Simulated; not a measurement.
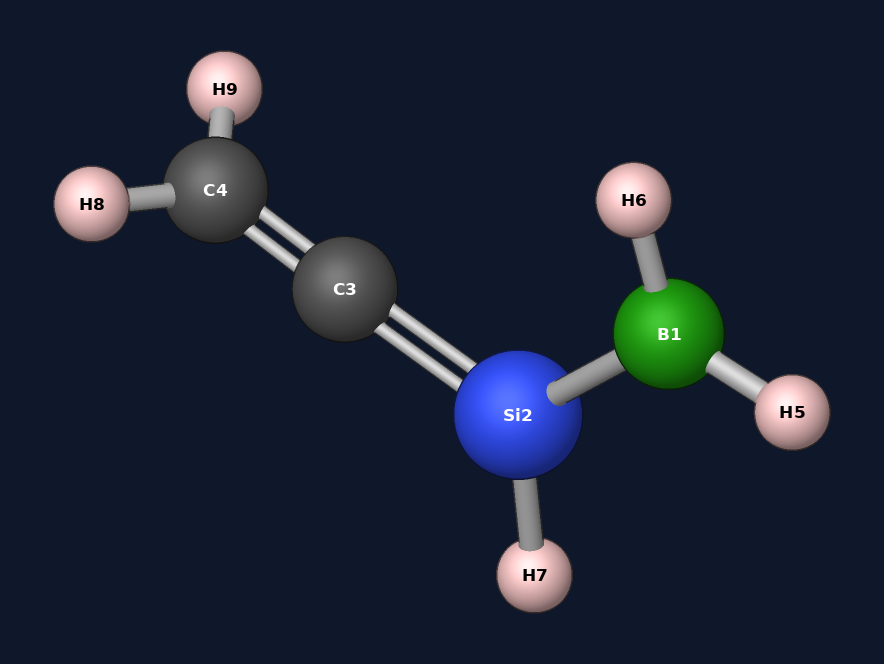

The questions are on Mulliken charges. Computed geometry: PBE0-D4/def2-TZVP optimisation. No frequency run is at hand to confirm it as a minimum. Method: RKS PBE0-D4/def2-TZVP.

List the Mulliken charges.

```
atom  value (e)
  B1      −0.11
 Si2       0.07
  C3      −0.12
  C4      −0.24
  H5       0.04
  H6       0.05
  H7       0.01
  H8       0.16
  H9       0.16
```

Mulliken values depend strongly on the basis set and can even reverse the polarity of a bond.

The PBE0-D4/def2-TZVP relaxation behind this (9 atoms in its input) took 37 s (wall time) on 2 threads of Arm Neoverse V1. The host was shared, and the program was a development build.
